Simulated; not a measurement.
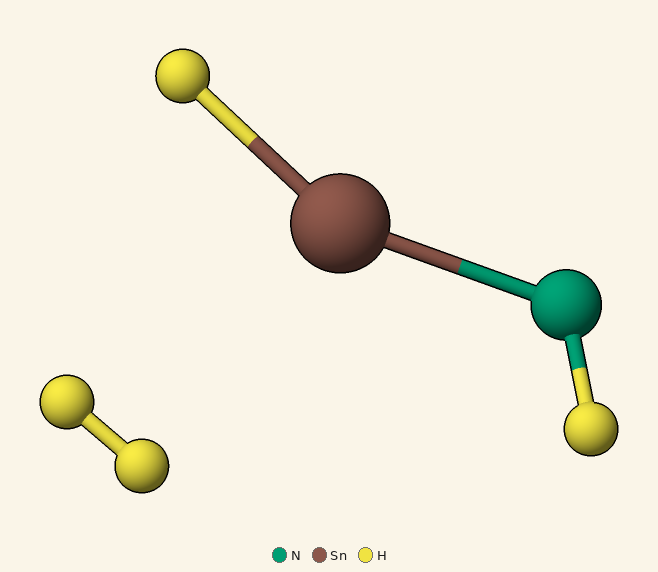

Charge +1, singlet. The computed structure is the end point of a PBE0-D4/def2-TZVP optimisation. No frequency run is at hand to confirm it as a minimum. Level of theory: RKS PBE0-D4/def2-TZVPP, core potentials on Sn.

Give the HOMO–LUMO gap at this level.

4.90 eV.

Give the HOMO energy (Kohn–Sham orbital) at this level.

−13.48 eV.

Timing: the PBE0-D4/def2-TZVPP run behind this (6 atoms in its input) took 1.4 s of wall time on 2 threads of Arm Neoverse V2. The host was shared, so the time is rough. The program was a development build.
